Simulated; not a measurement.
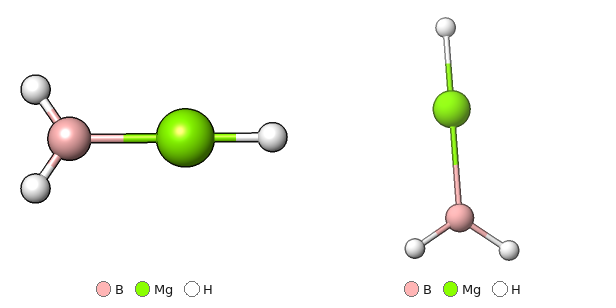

Both panels show the same species.

The computed structure is the end point of a PBE0-D4/def2-TZVP optimisation. No frequency run is at hand to confirm it as a minimum.

Describe the molecule.

The molecule is BH3Mg. SMILES: `[BH2][MgH]`. Among its groups: B–H bond. The point group is C2v. All atoms lie on one plane. Coordination: 1 B trigonal planar; 1 Mg linear.

Run time: the PBE0-D4/def2-TZVP relaxation behind this (5 atoms in its input) took 3.9 s of wall time on 2 threads of Arm Neoverse V2. The host was shared, and the program was a development build.
